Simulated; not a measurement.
# Stretching a chain: linear Fe chain

Runs of a linear Fe chain, by PBEsol; each point is a run of its own.

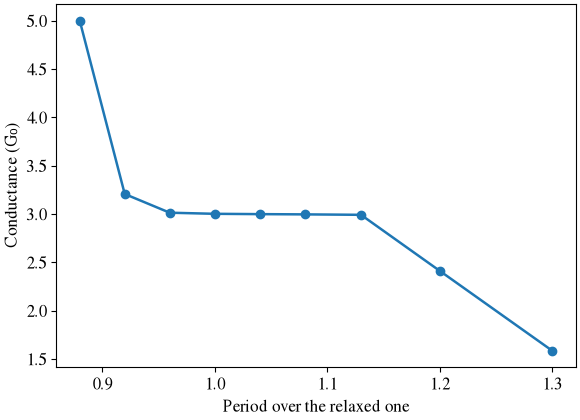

At the relaxed period the conductance is 3.00 G₀; squeezed to 0.88 of it the chain has 5.00 and drawn out to 1.30 it has 1.58. The sizes of the chain's magnetic moments add up to 2.0 μB a cell at 0.88 and 3.6 at 1.3. They change most between 0.88 and 0.92, from 2.0 to 3.2 μB, where the conductance goes from 5.00 to 3.21 G₀; runs started from other moments may change elsewhere. The atoms stay evenly spaced along the axis here, where a real chain might bend, pair up or break. The values count the open channels of a perfect chain, without contacts. Thermal smearing or an odd number of channels over both spins keeps some of them from being whole numbers.

Values given without a source come from calculations.

Wall times in the study that this comes from, which may hold more runs than are used here (SCF and transmission, PBEsol, spin-polarised, Fe, 1 atom, cutoff 420 eV), all on 4 threads of Arm Neoverse V2, shared host:

| k-mesh | wall time |
| --- | --- |
| 1×1×41 | 22 s |
| 1×1×40 | 23 s |
| 1×1×38 | 23 s |
| 1×1×36 | 22 s |
| 1×1×35 | 19 s |
| 1×1×34 | 23 s |
| 1×1×32 | 25 s |
| 1×1×30 | 55 s |
| 1×1×28 | 42 s |
